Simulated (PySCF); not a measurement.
# CH$_{7}$OSi$_{2}$ (SMILES C[Si](O)[SiH3]) (doublet): what the fields show

```xyz
11

Si   -0.1542   -0.4636    0.6643
Si    1.8905    0.0347   -0.3607
C    -1.6022   -0.2949   -0.5368
O    -0.3096    0.5829    1.9715
H     2.0641   -0.9039   -1.5147
H     1.9558    1.4377   -0.8871
H     3.0229   -0.1697    0.5929
H    -2.5566   -0.5963   -0.0764
H    -1.7016    0.7472   -0.8845
H    -1.4361   -0.9397   -1.4143
H    -1.1401    0.5371    2.4561
```

Geometry: PBE0-D3(BJ)/def2-SVP.

These are results of UKS B3LYP, IGLO-III on C O Si, pcH-1 on H, non-relativistic, mean-field spin-orbit, GIAO in PySCF, not measurements.

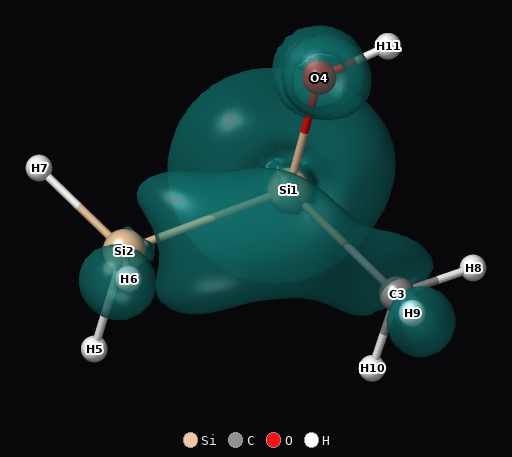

Figure 1. Isosurface of the spin density at +0.015 e/Å³ (teal), seen at a tilt.

**Where is the unpaired spin?**

The unpaired spin (1 electron) lies mostly on Si1 (about 0.7), Si2 (about 0.1) and O4 (about 0.1), in electrons by Hirshfeld's partition.

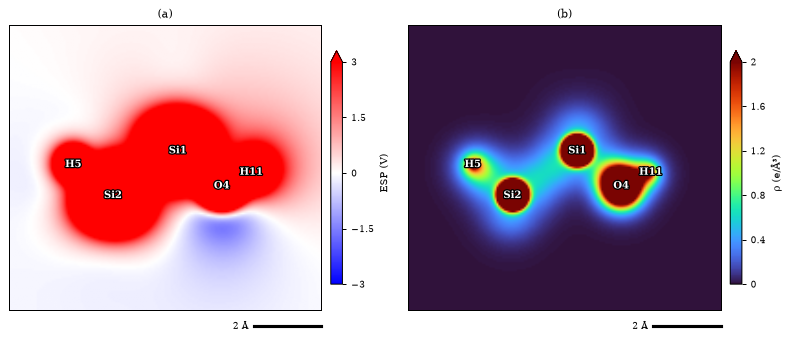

Figure 2. (a) electrostatic potential; (b) electron density on the plane of atoms Si1, Si2 and H5.

**What does the map show?**

The section cuts through Si, O and H sites.
Si–O (1.68 Å): the density is about 1.1 e/Å³ at the midpoint.
Si–Si (2.34 Å): ρ is about 0.62 e/Å³ halfway.
O–H (0.96 Å): the density is about 3.7 e/Å³ at the midpoint.
Si–H (1.50 Å): the density is about 0.78 e/Å³ at the midpoint.
In this plane, outside the dense part of the molecule, the potential is most negative (−1.6 V) near O4.

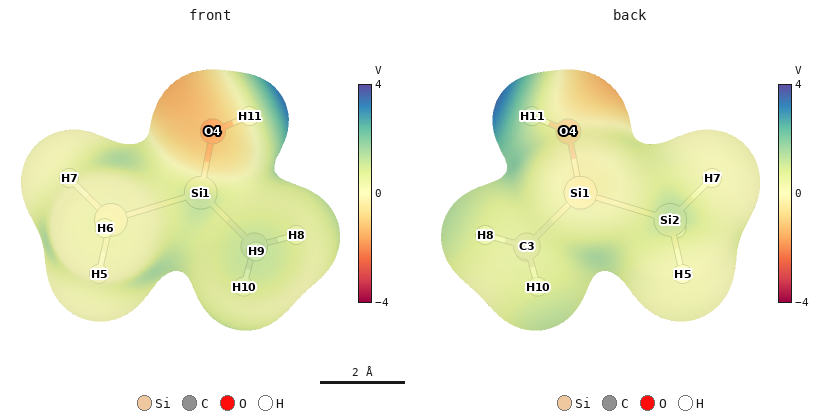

Figure 3. The molecular electrostatic potential painted on the density surface at 0.004 e/bohr³, seen from the front and from behind; the colour scale runs from red (negative) to blue (positive).

**Describe the electrostatic potential map.**

The most negative region (about −1.5 V, or −35 kcal/mol for a unit charge) lies over O4, the most positive (about +3.3 V, or +76 kcal/mol for a unit charge) over H11. O4 is a likely acceptor of a hydrogen bond.

Cost: the PySCF run behind this (11 atoms in its input) took 34 s (wall time) on one thread of Arm Neoverse V1, with a peak memory of 0.78 GiB. The host was shared, so the time is rough.
